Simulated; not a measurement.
BCl2F2HSi (SMILES FB(F)[SiH](Cl)Cl)

The calculation's input:

```
crystal:
  periodic: [false, false, false]
  atoms:
    - symbol: B
      position_ang: [-1.142612, -0.566346, -0.348667]
    - symbol: Cl
      position_ang: [1.176632, -0.331099, -2.706763]
    - symbol: Cl
      position_ang: [2.028754, -0.297827, 0.581203]
    - symbol: F
      position_ang: [-2.222493, 0.143680, -0.081037]
    - symbol: F
      position_ang: [-1.252502, -1.878112, -0.301738]
    - symbol: Si
      position_ang: [0.624319, 0.318005, -0.815599]
    - symbol: H
      position_ang: [0.593107, 1.799182, -0.822361]
basis:
  gaussian:
    orbitals: def2-SVPD
hamiltonian:
  xc: {name: PBE0}
output: {forces: true, orbitals: {seedname: orbitals}}
```

Command:

```sh
dft run input.yaml --threads 1 --pin off --max-ram 2610MiB --events-out events.jsonl --progress --plain --runs-dir runs
```

Geometry: B3LYP-D3(BJ)/def2-SVP.

Method: isolated molecule in a Gaussian basis; Kohn-Sham density functional theory, functional PBE0.

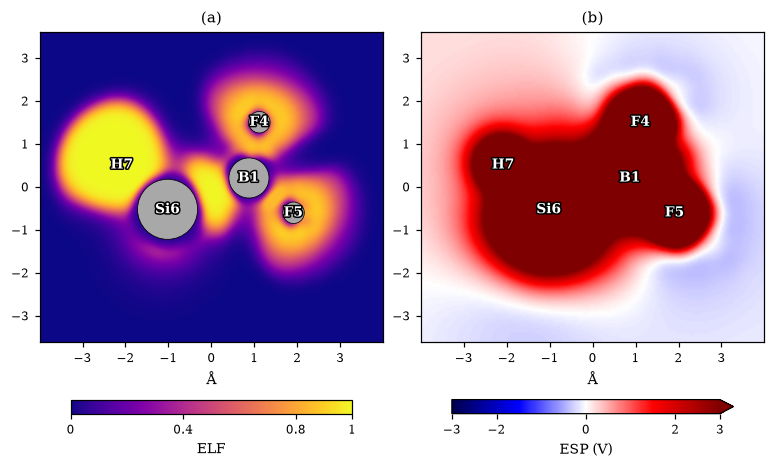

Figure 1. (a) ELF; (b) electrostatic potential on the plane of atoms F4, B1 and Si6. Grey discs cover the atomic cores in the ELF map.

Question: Interpret the plot.

Answer: The plane passes through B, F, Si and H nuclei. B–F (1.32 Å): the ELF peaks at about 0.85 between the atoms, as expected for a shared but strongly polarised pair. Si–B (2.03 Å): the ELF peaks at about 1 between the atoms (a covalent bond). Si–H (1.48 Å): the ELF climbs to about 1 towards the hydrogen, as it does in any bond to H. The ELF also peaks beside F5 and F4, away from the bonds: lone-pair regions. In this plane, outside the dense part of the molecule, the potential is most negative (−0.4 V) near F5.

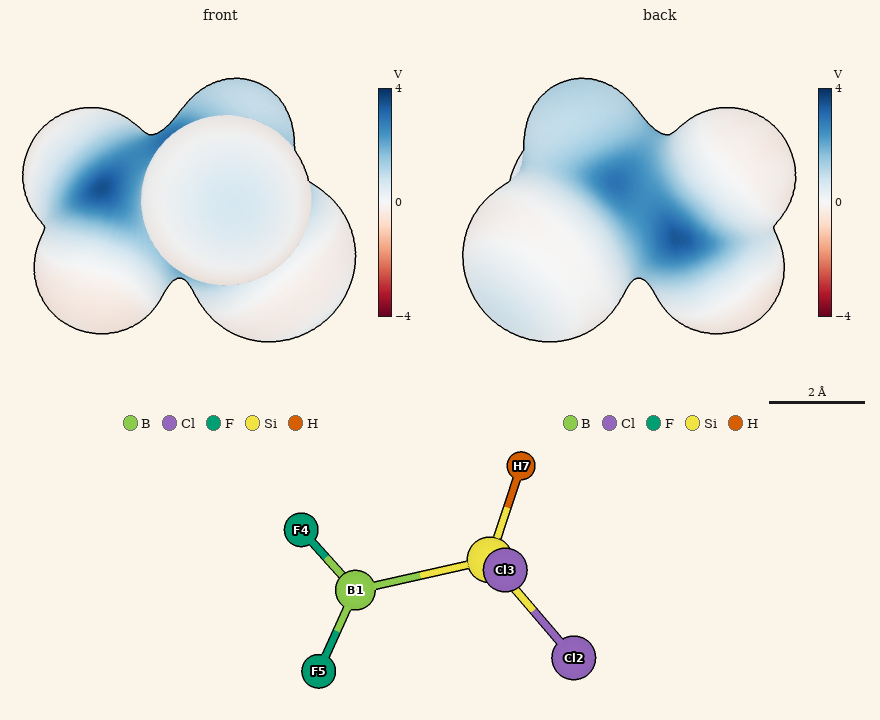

Figure 2. The molecular electrostatic potential painted on the density surface at 0.004 e/bohr³, seen from the front and from behind; red is negative and blue positive. The bare structure is drawn below in the same view.

Question: Where is the surface potential most negative and most positive?

Answer: The most negative region (about −0.4 V) lies over F5, the most positive (about +3.3 V) over B1. Cl2 shows a σ-hole: about +0.7 V at the tip opposite its bond, against about −0.1 V on its flanks. Cl3 shows a σ-hole: about +0.7 V at the tip opposite its bond, against about −0.1 V on its flanks.

Question: What dipole moment does the calculation give?

Answer: Its dipole moment is 1.14 D.

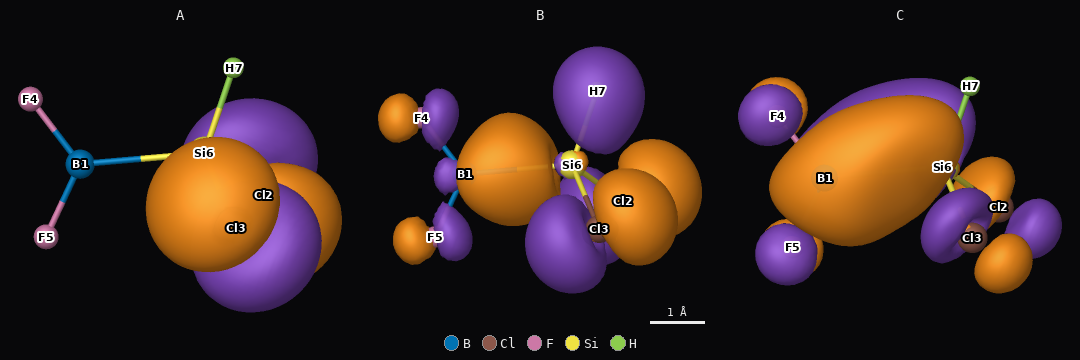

Figure 3. Three frontier orbitals at ±0.1 Å⁻³ᐟ² (orange and purple are the two phases), in no order.

Question: Order the three orbitals by energy and name them.

Answer: A is the HOMO−1 (−9.66 eV). Its weight (Hirshfeld) is mainly on Cl2 (about 45 %) and Cl3 (about 45 %); largely a combination of lone pairs on Cl2 and Cl3. B is the HOMO (−9.01 eV). By Hirshfeld shares it lies mainly on Cl2 (about 25 %), Cl3 (about 25 %), Si6 (about 20 %), B1 (about 15 %) and H7 (about 10 %). C is the LUMO (−2.01 eV). Its weight (Hirshfeld) is mainly on B1 (about 40 %), Si6 (about 25 %), F4 (about 10 %), Cl2 (about 10 %), Cl3 (about 10 %) and F5 (about 5 %); π-bonding across B1–Si6.

Question: What is the HOMO–LUMO gap?

Answer: 7.00 eV between the orbital energies.

Timing: the run behind this (7 atoms in its input) took 5.7 s on one thread of Intel Xeon 6975P-C (Granite Rapids). The host was shared with other jobs. The program was a development build.
